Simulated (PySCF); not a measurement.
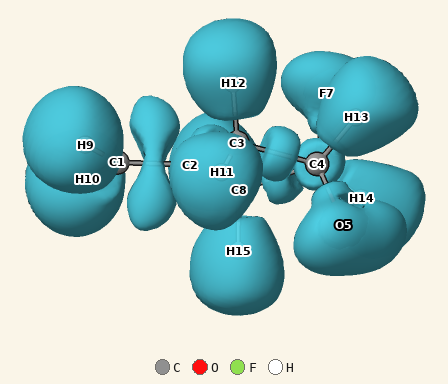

Figure. C₆H₈FO (doublet). Isosurface of the ELF at 0.75 (cyan), seen from one side. Only the valence region is drawn (cores and ρ < 0.01 e/Å³ removed).

Geometry: GFN2-xTB.

Computed with PySCF 2.14.0, density-fitted response routines, UKS B3LYP, pcH-1 on C F H O, non-relativistic, mean-field spin-orbit, GIAO.

```yaml
atoms:
  - { symbol: C, position_ang: [2.0604, 0.3405, 0.9034] }
  - { symbol: C, position_ang: [0.8491, 0.1543, 0.4095] }
  - { symbol: C, position_ang: [-0.1182, -0.9077, 0.8522] }
  - { symbol: C, position_ang: [-1.4300, -0.5999, 0.0929] }
  - { symbol: O, position_ang: [-2.3720, 0.0079, 0.7536] }
  - { symbol: C, position_ang: [-0.9634, 0.2071, -1.1934] }
  - { symbol: F, position_ang: [-0.5813, -0.6662, -2.1797] }
  - { symbol: C, position_ang: [0.2319, 0.9923, -0.6846] }
  - { symbol: H, position_ang: [2.4493, -0.2738, 1.6962] }
  - { symbol: H, position_ang: [2.7035, 1.1223, 0.5380] }
  - { symbol: H, position_ang: [-0.2962, -0.8735, 1.9270] }
  - { symbol: H, position_ang: [0.2592, -1.8984, 0.5926] }
  - { symbol: H, position_ang: [-1.8428, -1.5348, -0.3570] }
  - { symbol: H, position_ang: [-1.7847, 0.8074, -1.5912] }
  - { symbol: H, position_ang: [-0.1073, 1.9456, -0.2752] }
  - { symbol: H, position_ang: [0.9348, 1.1859, -1.4959] }
```

Q: Identify the bonds, lone pairs and shells in this picture.

A: The surface consists of six regions between bonded C–C atoms (shared pairs), eight regions around hydrogen nuclei, one region on F in which the atom's valence shell and bonds are merged and one region on O in which the atom's valence shell and bonds are merged.

Values along some short contacts:
C–O (1.30 Å): the ELF peaks at about 0.90 between the atoms (a polar covalent bond). C–C (1.32 Å): the ELF peaks at about 0.95 between the atoms; a short, multiple covalent bond.

The PySCF run behind this (16 atoms in its input) took 1.8 min of wall time on one thread of Arm Neoverse V1, with a peak memory of 0.98 GiB. The host was shared, so the time is rough.
